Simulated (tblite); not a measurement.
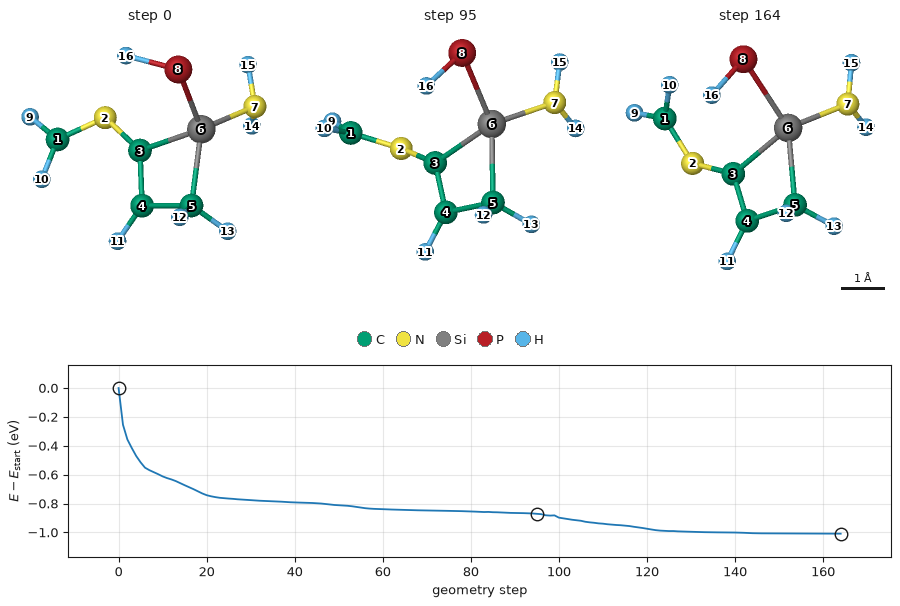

Frames of a relaxation of C4H8N2PSi (multiplicity 2), marked on the history of the run. A ball-and-stick model, seen at a tilt.

All numbers below come from tblite 0.8.0, GFN2-xTB geometry optimisation, gas phase. 

Question: What happens along the run?

Answer: The energy falls by 1.008 eV in 164 geometry steps. The atom that moves furthest after the best rigid fit is H10 (2.39 Å). Largest moves by element: H 2.39 Å, P 1.22 Å, N 1.14 Å, C 0.61 Å, Si 0.45 Å. Near-neighbour distances that change, for instance: N2–C3 1.465 → 1.344 Å, C5–Si6 1.849 → 1.934 Å, C3–Si6 1.888 → 1.954 Å, C4–C5 1.548 → 1.497 Å. Among the angles between lasting bonds that change: Si6–N7–H14 108.0° → 120.3°, Si6–N7–H15 107.4° → 118.8°, C3–Si6–N7 110.1° → 120.7°. Among other motions, torsion angles change about N2–C3 by about 125°, Si6–P8 by about 80°. From step 0 to 95: H10 moves most (1.37 Å), energy −0.871 eV. From step 95 to 164: H10 moves most (1.44 Å), energy −0.138 eV.

Time and hardware: the GFN2-xTB geometry optimisation behind this (16 atoms in its input) needed 1.5 s (wall time) on one thread of Arm Neoverse V1, with a peak memory of 0.18 GiB. The host was shared with other jobs.
